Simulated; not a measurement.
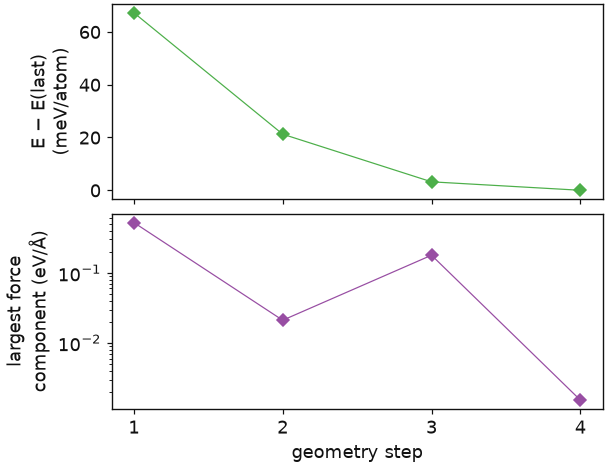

History of a geometry optimisation. The run: LaAt2 (I4/mmm, 3 atoms in the cell), by DFT PBEsol, scalar-relativistic, plane waves, PAW; cutoff 600 eV, 6×6×6 k-mesh, Gaussian smearing of 0.05 eV. The volume is held, while cell shape and atoms may move. A closing SCF on a freshly chosen basis isn't drawn.

The optimisation met its thresholds at geometry 4, counting the start as the first. The energy fell by about 67 meV/atom from the first step to the last. The largest force component goes from about 0.52 eV/Å at the start to 1.5 × 10⁻³ eV/Å at the end. The cell changes shape at fixed volume (not drawn): a, b and c change by +8 %, +8 % and +8 %.

Timing: the PBEsol fixed-volume relaxation behind this (3 atoms in its input) took 35 s of wall time on 4 threads (processor not recorded). The program was a development build.
